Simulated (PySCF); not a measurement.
NMR shielding calculation, with input and output: C7H5N

System: C7H5N.
Method: GIAO PBE0/MINI NMR shielding, non-relativistic, gas phase (PySCF 2.14.0).

The geometry comes from this level: GFN2-xTB. It belongs to a series of runs on one base structure; here: PBE0/MINI; grid level 1; conv 1e-11. Figures and captions count atoms from 1; the log counts them from 0 in places.

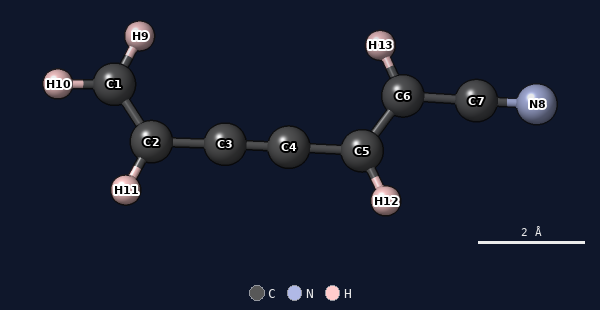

Figure 1. The structure (ball-and-stick view, seen at a tilt; atoms are numbered from 1 in the order of the input). Bond lengths as drawn: C–C 1.21 to 1.40 Å, C–H 1.08 Å and C–N 1.15 Å.

## Input file
```
{"job": {"kind": "nmr", "xc": "PBE0", "basis": "MINI", "pop": true, "scf": {"conv": 1e-11}, "grid": 1}, "charge": 0, "multiplicity": 1}
C     -3.106307     0.851486    -0.198985
C     -2.489099    -0.327485    -0.155963
C     -1.092270    -0.465758    -0.177572
C      0.111008    -0.600039    -0.195120
C      1.498670    -0.758604    -0.216143
C      2.354599     0.278228    -0.281759
C      3.744616     0.096534    -0.300699
N      4.883843    -0.047182    -0.315850
H     -2.554889     1.775367    -0.253207
H     -4.179864     0.925123    -0.181713
H     -3.050115    -1.252657    -0.102759
H      1.871829    -1.775610    -0.176000
H      2.003591     1.301083    -0.323204
```

The first line tells a small driver script what to run in PySCF; the rest is the geometry in Å.

Hardware: 1 CPU thread, shared host.

Launch command:
```bash
OMP_NUM_THREADS=1 python <driver script> task.json out
```

## What the program printed
```
final grid: 53744 points
cycle   1  E = -321.2846037554  dE =  1.702e+00  |g| = 4.038e-01  |ddm| = 6.350e+00
cycle   2  E = -321.1217732906  dE =  1.628e-01  |g| = 8.407e-01  |ddm| = 1.505e+00
cycle   3  E = -321.3374113581  dE = -2.156e-01  |g| = 3.885e-02  |ddm| = 1.036e+00
cycle   4  E = -321.3370292180  dE =  3.821e-04  |g| = 5.247e-02  |ddm| = 1.204e-01
cycle   5  E = -321.3378814226  dE = -8.522e-04  |g| = 8.256e-03  |ddm| = 7.607e-02
cycle   6  E = -321.3379023977  dE = -2.098e-05  |g| = 1.740e-03  |ddm| = 1.279e-02
cycle   7  E = -321.3379034324  dE = -1.035e-06  |g| = 6.462e-04  |ddm| = 3.760e-03
cycle   8  E = -321.3379035938  dE = -1.614e-07  |g| = 8.113e-05  |ddm| = 1.174e-03
cycle   9  E = -321.3379035958  dE = -2.063e-09  |g| = 2.986e-05  |ddm| = 1.729e-04
cycle  10  E = -321.3379035961  dE = -2.983e-10  |g| = 1.667e-05  |ddm| = 7.815e-05
cycle  11  E = -321.3379035962  dE = -9.652e-11  |g| = 1.894e-06  |ddm| = 2.688e-05
cycle  12  E = -321.3379035962  dE = -2.387e-12  |g| = 4.715e-07  |ddm| = 4.275e-06
converged SCF energy = -321.3379035962

GIAO shielding tensors (ppm)
atom      isotropic    diamagn.    paramagn.     s11        s22        s33       span
  0 C       96.103     247.123    -151.020     11.576     75.380    201.354    189.778
  1 C      121.550     244.805    -123.255     41.141    122.653    200.857    159.716
  2 C      144.269     258.317    -114.048    107.664    114.477    210.665    103.001
  3 C      154.424     258.545    -104.121    112.152    119.545    231.574    119.422
  4 C      111.116     243.743    -132.626     25.012    110.205    198.131    173.120
  5 C      121.891     242.733    -120.841     33.460    135.124    197.090    163.630
  6 C      142.593     259.669    -117.076     65.664     73.565    288.551    222.887
  7 N      -32.899     316.994    -349.893   -164.513   -161.147    226.961    391.474
  8 H       23.432      24.876      -1.444     19.640     22.658     27.999      8.359
  9 H       23.310      28.386      -5.076     20.508     23.040     26.381      5.873
 10 H       23.710      27.467      -3.757     20.279     24.638     26.212      5.933
 11 H       23.285      27.233      -3.948     19.566     23.657     26.632      7.065
 12 H       23.824      24.607      -0.783     19.327     24.127     28.018      8.691
```

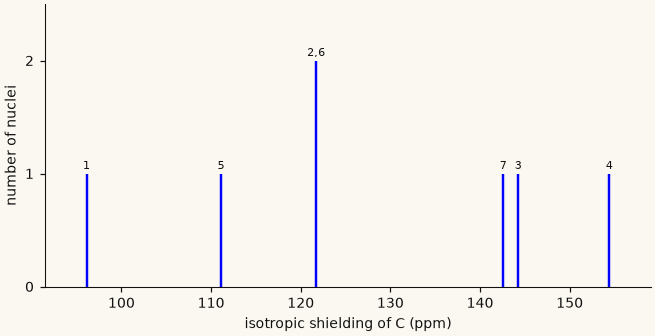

Figure 2. Isotropic shieldings of the carbon nuclei in this fixed geometry, labelled by atom number; shielding grows to the right, so chemical shift grows to the left. The least shielded is C1 (96.1 ppm), the most shielded C4 (154.4 ppm).

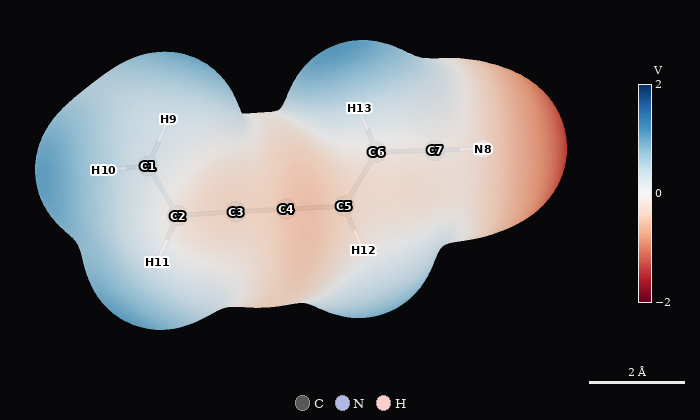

Figure 3. The electrostatic potential painted on the density surface at 0.001 e/bohr³, seen at a tilt; the colour scale runs from red (negative) to blue (positive). Its dipole moment is 4.19 D.

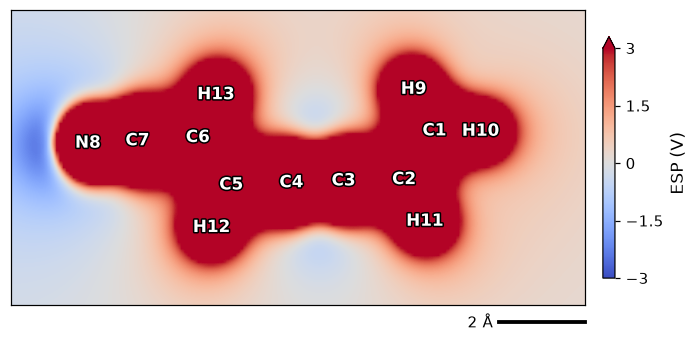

Figure 4. Molecular electrostatic potential on the molecular plane. The section cuts through C, N and H sites.

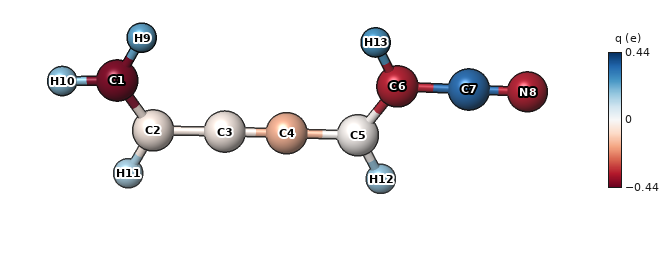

Figure 5. ESP-fitted charges, as the colour of each atom (ball-and-stick view, seen at a tilt; atoms are numbered from 1 in the order of the input). By element: C −0.41 to +0.35, N −0.35 and H +0.16 to +0.25 e.

## Key numbers

| quantity | value |
| --- | --- |
| outcome | converged |
| total energy | −321.337904 hartree |
| HOMO | −9.53 eV |
| LUMO | −4.77 eV |
| dipole moment | 4.19 D |
| isotropic shielding, C | 96.1 to 154.4 ppm |
| isotropic shielding, N | −32.9 ppm |
| isotropic shielding, H | 23.3 to 23.8 ppm |
| wall time | 11 s |
| peak memory | 0.3 GiB |

## Remarks

Settings chosen away from the usual ones: PBE0/MINI; grid level 1; conv 1e-11.

Hardware: one thread of Arm Neoverse N1. The machine was shared with other jobs.
